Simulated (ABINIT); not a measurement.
# Single-point calculation, with input and output: Si$_{3}$C

Si$_{3}$C (P6/mmm, 4 atoms in the cell), computed with Kohn-Sham DFT of a periodic cell, PBEsol, PseudoDojo NC SR PBEsol v0.4.1 standard, no spin polarisation (ABINIT 10.8.3).

The structure was built on a prototype by a generator; it need not be a known phase.

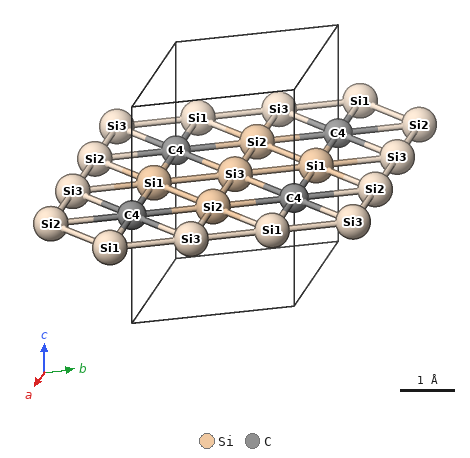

Figure 1. The structure (ball-and-stick view of the cell of the calculation, seen at an oblique angle; neighbours outside the cell are drawn fainter; atoms are numbered from 1 in the order of the input). An atom can appear more than once, as a periodic image. Near neighbours in the periodic cell (some may lie outside the picture): Si has 2 C at 1.58 Å and 4 Si at 1.58 Å; C has 6 Si at 1.58 Å.

## The input
```
# Pseudopotentials
pp_dirpath "./"
pseudos "Si.upf, C.upf"

# Structure
acell 3.15321194 3.1532119456 4.44263787 Angstrom
rprim
     1.0000000000     0.0000000000     0.0000000000
    -0.4999999991     0.8660254043     0.0000000000
     0.0000000000     0.0000000000     1.0000000000
ntypat 2
znucl 14 6
natom 4
typat 1 1 1 2
xred
     0.5000000000     0.0000000000     0.5000000000
     0.0000000000     0.5000000000     0.5000000000
     0.5000000000     0.5000000000     0.5000000000
     0.0000000000     0.0000000000     0.5000000000

# Plane-wave basis
ecut 37.0

# k points
kptopt 1
ngkpt 8 8 4
nshiftk 1
shiftk 0.0 0.0 0.0

# Exchange and correlation
ixc -116133

# Bands and occupations
nband 12
occopt 3
tsmear 0.00183747

# SCF cycle
nstep 100
tolvrs 1.0e-10

# Output
iomode 3
prtwf 0
prtden 0
prteig 0
prtebands 0
```

Command:
```bash
abinit run.abi > log 2>&1
```

## What the program printed
```
.Version 10.8.3 of ABINIT
 Symmetries : space group P6/m m m (#191); Bravais hP (primitive hexag.)
================================================================================
 Values of the parameters that define the memory need of the present run
     intxc =       0    ionmov =       0      iscf =       7    lmnmax =       6
     lnmax =       6     mgfft =      48  mpssoang =       3    mqgrid =    3001
     natom =       4  nloc_mem =       1    nspden =       1   nspinor =       1
    nsppol =       1      nsym =      24    n1xccc =    2501    ntypat =       2
    occopt =       3   xclevel =       2
       mpw =        2788          nfft =       62208          nkpt =          30
================================================================================
================================================================================

--------------------------------------------------------------------------------
------------- Echo of variables that govern the present computation ------------
--------------------------------------------------------------------------------
 -outvars: echo values of preprocessed input variables --------
            acell      5.9587069835E+00  5.9587069941E+00  8.3953688509E+00 Bohr
              amu      2.80855000E+01  1.20110000E+01
             ecut      3.70000000E+01 Hartree
              ixc     -116133
         kptrlatt        8    0    0      0    8    0      0    0    4
          kptrlen      3.35814754E+01
            natom           4
            nband          12
            ngfft          36      36      48
             nkpt          30
            nstep         100
             nsym          24
           ntypat           2
           occopt           3
           prtden           0
        prtebands           0
           prteig           0
            prtwf           0
            rprim      1.0000000000E+00  0.0000000000E+00  0.0000000000E+00
                      -4.9999999910E-01  8.6602540430E-01  0.0000000000E+00
                       0.0000000000E+00  0.0000000000E+00  1.0000000000E+00
          spgroup         191
           tolvrs      1.00000000E-10
           tsmear      1.83747000E-03 Hartree
            typat      1  1  1  2
           xangst      1.5766059700E+00  0.0000000000E+00  2.2213189350E+00
                      -7.8830298498E-01  1.3653808250E+00  2.2213189350E+00
                       7.8830298502E-01  1.3653808250E+00  2.2213189350E+00
                       0.0000000000E+00  0.0000000000E+00  2.2213189350E+00
            xcart      2.9793534918E+00  0.0000000000E+00  4.1976844254E+00
                      -1.4896767458E+00  2.5801958168E+00  4.1976844254E+00
                       1.4896767459E+00  2.5801958168E+00  4.1976844254E+00
                       0.0000000000E+00  0.0000000000E+00  4.1976844254E+00
             xred      5.0000000000E-01  0.0000000000E+00  5.0000000000E-01
                       3.3794766652E-17  5.0000000000E-01  5.0000000000E-01
                       5.0000000000E-01  5.0000000000E-01  5.0000000000E-01
                       0.0000000000E+00  0.0000000000E+00  5.0000000000E-01
            znucl       14.00000    6.00000

================================================================================

 chkinp: Checking input parameters for consistency.

================================================================================
== DATASET  1 ==================================================================

--- !DatasetInfo
iteration_state: {dtset: 1, }
dimensions: {natom: 4, nkpt: 30, mband: 12, nsppol: 1, nspinor: 1, nspden: 1, mpw: 2788, }
cutoff_energies: {ecut:  37.0, pawecutdg:  -1.0, }
electrons: {nelect:   1.60000000E+01, charge:   0.00000000E+00, occopt:   3.00000000E+00, tsmear:   1.83747000E-03, }
meta: {optdriver: 0, ionmov: 0, optcell: 0, iscf: 7, paral_kgb: 0, }
...

 Real(R)+Recip(G) space primitive vectors, cartesian coordinates (Bohr,Bohr^-1):
 R(1)=  5.9587070  0.0000000  0.0000000  G(1)=  0.1678216  0.0968919  0.0000000
 R(2)= -2.9793535  5.1603916  0.0000000  G(2)=  0.0000000  0.1937837  0.0000000
 R(3)=  0.0000000  0.0000000  8.3953689  G(3)=  0.0000000  0.0000000  0.1191133
 Unit cell volume ucvol=  2.5815139E+02 bohr^3
 Angles (23,13,12)=  9.00000000E+01  9.00000000E+01  1.20000000E+02 degrees

 getcut: wavevector=  0.0000  0.0000  0.0000  ngfft=  36  36  48
         ecut(hartree)=     37.000   => boxcut(ratio)=   2.08802

--- Pseudopotential description ------------------------------------------------
- pspini: atom type   1  psp file is ./Si.upf
12 -116133 2 -1 1510                          pspcod,pspxc,lmax,lloc,mmax
     nproj     2     2     2

- pspini: atom type   2  psp file is ./C.upf
12 -116133 1 -1 1248                          pspcod,pspxc,lmax,lloc,mmax
     nproj     2     2     0

   4.47090435E+02                                ecore*ucvol(ha*bohr**3)
--------------------------------------------------------------------------------

================================================================================

--- !BeginCycle
iteration_state: {dtset: 1, }
solver: {iscf: 7, nstep: 100, nline: 4, wfoptalg: 0, }
tolerances: {tolvrs: 1.00E-10, }
...

     iter   Etot(hartree)      deltaE(h)  residm     vres2
 ETOT  1  -16.328539087219    -1.633E+01 7.814E-02 5.076E+03
 ETOT  2  -16.718147229209    -3.896E-01 1.200E-02 2.181E+02
 ETOT  3  -16.734178398128    -1.603E-02 5.351E-03 7.288E+01
 ETOT  4  -16.739548506675    -5.370E-03 1.159E-02 9.491E+00
 ETOT  5  -16.740229758299    -6.813E-04 6.782E-03 4.214E-01
 ETOT  6  -16.740250355798    -2.060E-05 1.206E-03 4.415E-02
 ETOT  7  -16.740252657409    -2.302E-06 1.948E-03 7.555E-04
 ETOT  8  -16.740252694444    -3.704E-08 7.303E-04 4.580E-05
 ETOT  9  -16.740252696881    -2.437E-09 1.121E-03 1.384E-06
 ETOT 10  -16.740252696940    -5.903E-11 5.376E-04 4.003E-09
 ETOT 11  -16.740252696941    -1.130E-12 8.744E-04 3.052E-11

 At SCF step   11       vres2   =  3.05E-11 < tolvrs=  1.00E-10 =>converged.

 Cartesian components of stress tensor (hartree/bohr^3)
  sigma(1 1)= -2.39417699E-02  sigma(3 2)=  0.00000000E+00
  sigma(2 2)= -2.39417698E-02  sigma(3 1)=  0.00000000E+00
  sigma(3 3)=  1.32765896E-04  sigma(2 1)=  2.39112089E-13

--- !ResultsGS
iteration_state: {dtset: 1, }
comment   : Summary of ground state results
lattice_vectors:
- [  5.9587070,   0.0000000,   0.0000000, ]
- [ -2.9793535,   5.1603916,   0.0000000, ]
- [  0.0000000,   0.0000000,   8.3953689, ]
lattice_lengths: [   5.95871,    5.95871,    8.39537, ]
lattice_angles: [ 90.000,  90.000, 120.000, ] # degrees, (23, 13, 12)
lattice_volume:   2.5815139E+02
convergence: {deltae: -1.130E-12, res2:  3.052E-11, residm:  8.744E-04, diffor: null, }
etotal    :  -1.67402527E+01
entropy   :   0.00000000E+00
fermie    :   3.78532262E-01
cartesian_stress_tensor: # hartree/bohr^3
- [ -2.39417699E-02,   2.39112089E-13,   0.00000000E+00, ]
- [  2.39112089E-13,  -2.39417698E-02,   0.00000000E+00, ]
- [  0.00000000E+00,   0.00000000E+00,   1.32765896E-04, ]
pressure_GPa:   4.6829E+02
xred      :
- [  5.0000E-01,   0.0000E+00,   5.0000E-01, Si]
- [  3.3795E-17,   5.0000E-01,   5.0000E-01, Si]
- [  5.0000E-01,   5.0000E-01,   5.0000E-01, Si]
- [  0.0000E+00,   0.0000E+00,   5.0000E-01,  C]
cartesian_forces: # hartree/bohr
- [ -0.00000000E+00,  -0.00000000E+00,  -0.00000000E+00, ]
- [ -0.00000000E+00,  -0.00000000E+00,  -0.00000000E+00, ]
- [ -0.00000000E+00,  -0.00000000E+00,  -0.00000000E+00, ]
- [ -0.00000000E+00,  -0.00000000E+00,  -0.00000000E+00, ]
force_length_stats: {min:   0.00000000E+00, max:   0.00000000E+00, mean:   0.00000000E+00, }
...

 Integrated electronic density in atomic spheres:
 ------------------------------------------------
 Atom  Sphere_radius  Integrated_density
    1        2.00000          4.27489962
    2        2.00000          4.27489962
    3        2.00000          4.27489962
    4        2.00000          5.98012442
================================================================================

 ----iterations are completed or convergence reached----

 Mean square residual over all n,k,spin=   42.948E-07; max=  87.441E-05
 reduced coordinates (array xred) for    4 atoms
       0.500000000000      0.000000000000      0.500000000000
       0.000000000000      0.500000000000      0.500000000000
       0.500000000000      0.500000000000      0.500000000000
       0.000000000000      0.000000000000      0.500000000000
 rms dE/dt=  0.0000E+00; max dE/dt=  0.0000E+00; dE/dt below (all hartree)
    1       0.000000000000      0.000000000000      0.000000000000
    2       0.000000000000      0.000000000000      0.000000000000
    3       0.000000000000      0.000000000000      0.000000000000
    4       0.000000000000      0.000000000000      0.000000000000

 cartesian coordinates (angstrom) at end:
    1      1.57660597000000     0.00000000000000     2.22131893500000
    2     -0.78830298498105     1.36538082501591     2.22131893500000
    3      0.78830298501895     1.36538082501591     2.22131893500000
    4      0.00000000000000     0.00000000000000     2.22131893500000

 cartesian forces (hartree/bohr) at end:
    1     -0.00000000000000    -0.00000000000000    -0.00000000000000
    2     -0.00000000000000    -0.00000000000000    -0.00000000000000
    3     -0.00000000000000    -0.00000000000000    -0.00000000000000
    4     -0.00000000000000    -0.00000000000000    -0.00000000000000
 frms,max,avg= 0.0000000E+00 0.0000000E+00   0.000E+00  0.000E+00  0.000E+00 h/b

 cartesian forces (eV/Angstrom) at end:
    1     -0.00000000000000    -0.00000000000000    -0.00000000000000
    2     -0.00000000000000    -0.00000000000000    -0.00000000000000
    3     -0.00000000000000    -0.00000000000000    -0.00000000000000
    4     -0.00000000000000    -0.00000000000000    -0.00000000000000
 frms,max,avg= 0.0000000E+00 0.0000000E+00   0.000E+00  0.000E+00  0.000E+00 e/A
 length scales=  5.958706983542  5.958706994125  8.395368850886 bohr
              =  3.153211940000  3.153211945600  4.442637870000 angstroms
 Fermi (or HOMO) energy (hartree) =   0.37853   Average Vxc (hartree)=  -0.39345
 Eigenvalues (hartree) for nkpt=  30  k points:
 kpt#   1, nband= 12, wtk=  0.00391, kpt=  0.0000  0.0000  0.0000 (reduced coord)
  -0.50004   -0.08334   -0.08334   -0.05887    0.06371    0.06922    0.30487    0.34459
   0.34459    0.46254    0.46573    0.58660
      occupation numbers for kpt#   1
   2.00000    2.00000    2.00000    2.00000    2.00000    2.00000    2.00000    2.00000
   2.00000    0.00000    0.00000    0.00000
 prteigrs : prtvol=0 or 1, do not print more k-points.

--- !EnergyTerms
iteration_state     : {dtset: 1, }
comment             : Components of total free energy in Hartree
kinetic             :  1.41341955264929E+01
hartree             :  1.04848486319790E+01
xc                  : -8.34172322196799E+00
Ewald energy        : -8.65777699224403E+00
psp_core            :  1.73189239566380E+00
local_psp           : -2.85397285751759E+01
non_local_psp       :  2.44830263713696E+00
internal            : -1.67399895981152E+01
'-kT*entropy'       : -2.63098825594196E-04
total_energy        : -1.67402526969408E+01
total_energy_eV     : -4.55525481991782E+02
band_energy         : -1.33743488743683E-01
...

 Cartesian components of stress tensor (hartree/bohr^3)
  sigma(1 1)= -2.39417699E-02  sigma(3 2)=  0.00000000E+00
  sigma(2 2)= -2.39417698E-02  sigma(3 1)=  0.00000000E+00
  sigma(3 3)=  1.32765896E-04  sigma(2 1)=  2.39112089E-13

-Cartesian components of stress tensor (GPa)         [Pressure=  4.6829E+02 GPa]
- sigma(1 1)= -7.04391188E+02  sigma(3 2)=  0.00000000E+00
- sigma(2 2)= -7.04391186E+02  sigma(3 1)=  0.00000000E+00
- sigma(3 3)=  3.90610751E+00  sigma(2 1)=  7.03492054E-09

== END DATASET(S) ==============================================================
================================================================================

 -outvars: echo values of variables after computation  --------
            acell      5.9587069835E+00  5.9587069941E+00  8.3953688509E+00 Bohr
           etotal     -1.6740252697E+01
            fcart     -0.0000000000E+00 -0.0000000000E+00 -0.0000000000E+00
                      -0.0000000000E+00 -0.0000000000E+00 -0.0000000000E+00
                      -0.0000000000E+00 -0.0000000000E+00 -0.0000000000E+00
                      -0.0000000000E+00 -0.0000000000E+00 -0.0000000000E+00
            rprim      1.0000000000E+00  0.0000000000E+00  0.0000000000E+00
                      -4.9999999910E-01  8.6602540430E-01  0.0000000000E+00
                       0.0000000000E+00  0.0000000000E+00  1.0000000000E+00
           strten     -2.3941769852E-02 -2.3941769770E-02  1.3276589566E-04
                       0.0000000000E+00  0.0000000000E+00  2.3911208917E-13
           xangst      1.5766059700E+00  0.0000000000E+00  2.2213189350E+00
                      -7.8830298498E-01  1.3653808250E+00  2.2213189350E+00
                       7.8830298502E-01  1.3653808250E+00  2.2213189350E+00
                       0.0000000000E+00  0.0000000000E+00  2.2213189350E+00
             xred      5.0000000000E-01  0.0000000000E+00  5.0000000000E-01
                       3.3794766652E-17  5.0000000000E-01  5.0000000000E-01
                       5.0000000000E-01  5.0000000000E-01  5.0000000000E-01
                       0.0000000000E+00  0.0000000000E+00  5.0000000000E-01
 Calculation completed.
```

## Key numbers

| quantity | value |
| --- | --- |
| outcome | converged |
| space group (tolerance 0.01 Å) | P6/mmm (191) |
| electrons treated | 16 |
| free energy | −455.5255 eV |
| Fermi energy | 10.300 eV |
| gap on the k-point mesh | none (metallic) |
| pressure | 468.29 GPa |
| largest force (length of the vector) | under 0.001 eV/Å |
| hardware | 1 thread of Arm Neoverse V1, 112 GiB of memory available, shared host |
| wall time | 34 s |
| peak memory | 0.08 GiB |

## Notes

The settings depart from the standard set-up of this series, which can bear on the numbers. Points of doubt noted for this run: absurd pressure.
